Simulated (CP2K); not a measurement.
# Core excitations of pyrrole at the N K edge

Pyrrole (C₄H₅N) as a free molecule: its N 1s excitations, computed by linear-response time-dependent DFT in CP2K (PBE with 45 % exact exchange, aug-cc-pVDZ basis) at a relaxed geometry; the core level is corrected by the GW2X method. Each line is drawn as a Gaussian of 0.6 eV full width. The dashed line marks the ionisation threshold.

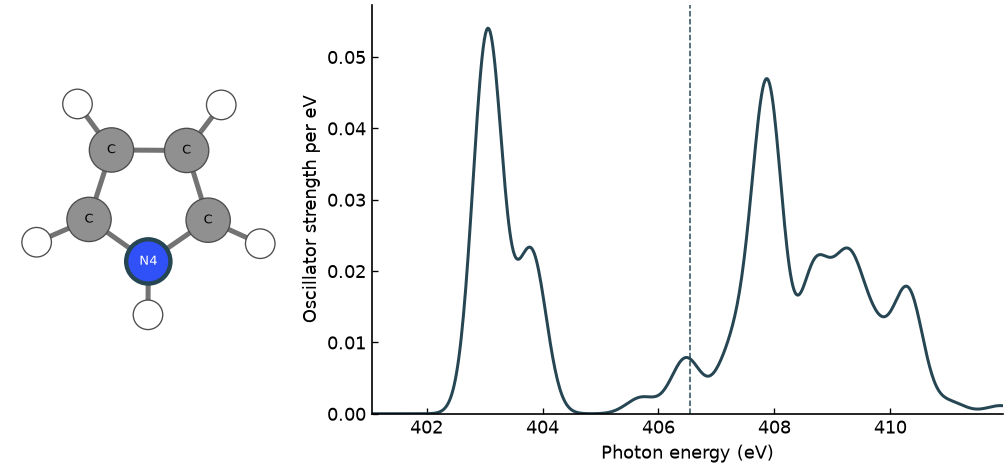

The first maximum lies at 403.1 eV, 3.5 eV below the threshold at 406.5 eV. N 1s lines computed in this way usually lie within about 1 eV of measured ones; vibrations are left out. Above the threshold the continuum is cut into single lines by the finite basis, so their positions mean little.

The run (CP2K, core-level spectrum, PBEh(45%), all-electron, C4H5N, 10 atoms, basis aug-cc-pVDZ) took 10 s on 4 threads of Arm Neoverse V2, shared host.
